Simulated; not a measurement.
# Into the molecule: C₄ alkane, amine ends, between Au electrodes

The density of states of C₄ alkane, amine ends, between Au electrodes, layer by layer along the current (PBE). Dotted lines bound the molecule, the dashed one is the Fermi level; the scale's end colour stands for higher values too. Spin–orbit coupling is left out.

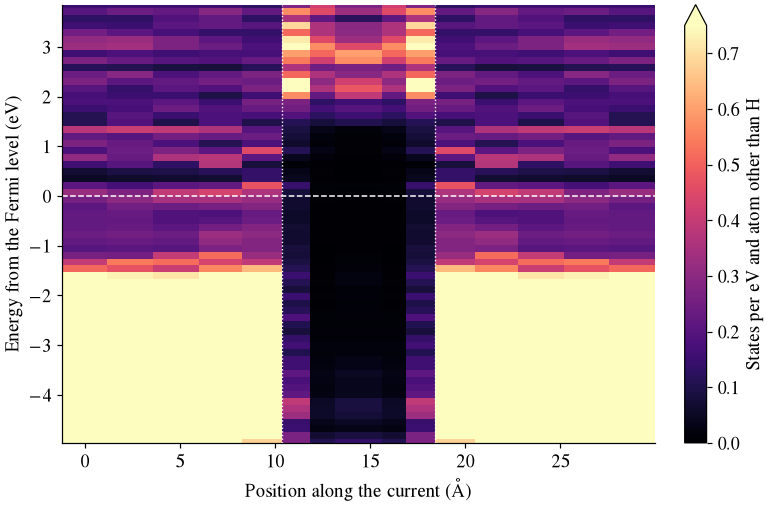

Within 0.15 eV of the Fermi level the electrodes' full layers have about 0.33 states per eV and atom. In the molecule's layers it is about 0.074 (N) and 0.0046 to 0.0079 (C), counted for each atom other than hydrogen. How many electrons get through, the map alone doesn't tell. Semilocal functionals put a molecule's levels too close to the Fermi level, which as a rule makes such junctions conduct too well.

Unless a measurement is named, the values are calculated.

Measured cost: 8.2 min on 1 × NVIDIA GB200 with 16 threads of Arm Neoverse V2, shared host (SCF, transmission and DOS, PBE, H6Au37C2N, 92 atoms, k-mesh 4×4×1, cutoff 420 eV).
